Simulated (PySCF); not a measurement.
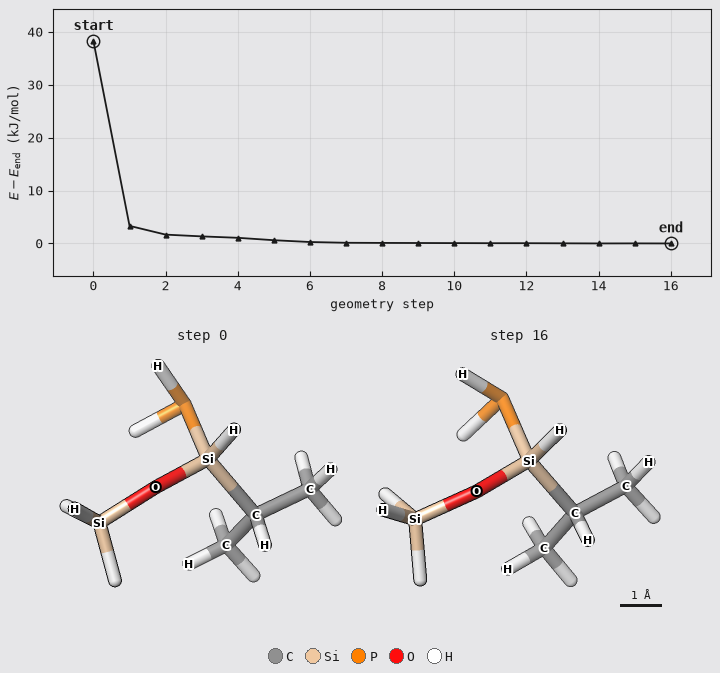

First and last geometry of a relaxation of C$_{3}$H$_{13}$OPSi$_{2}$, with the history of the run. A stick model, seen at a tilt.

The start comes from GFN2-xTB. Its atoms were then displaced at random by about 0.01 Å.

Method: PySCF, PBE0-D3(BJ)/def2-SVP geometry optimisation, gas phase. 

Q: What do the curves and the structures tell?

A: It converged. After 16 geometry steps the energy has fallen by 38.3 kJ/mol. The largest move after the best rigid fit is that of an H atom, 0.47 Å. By element the largest moves are H 0.47 Å, P 0.26 Å, O 0.17 Å, C 0.14 Å, Si 0.14 Å. Near-neighbour distances that change, for instance: O–Si 1.599 → 1.665 Å, C–Si 1.946 → 1.886 Å, H–Si 1.441 → 1.493 Å, C–H 1.063 → 1.103 Å. Among the angles between lasting bonds that change: Si–O–Si 155.2° → 147.2°, P–Si–H 112.7° → 107.3°, H–Si–H 114.0° → 109.2°. Among other motions, groups turn about P–Si by about 20°. Cost: 9.2 min on 1 thread of AMD EPYC (shared host).

```csv
step,"E − E(0), kJ/mol"
0,0.00
1,-34.93
2,-36.59
3,-36.92
4,-37.19
5,-37.64
6,-37.98
7,-38.13
8,-38.15
9,-38.17
10,-38.19
11,-38.21
12,-38.21
13,-38.23
14,-38.25
15,-38.24
16,-38.26
```
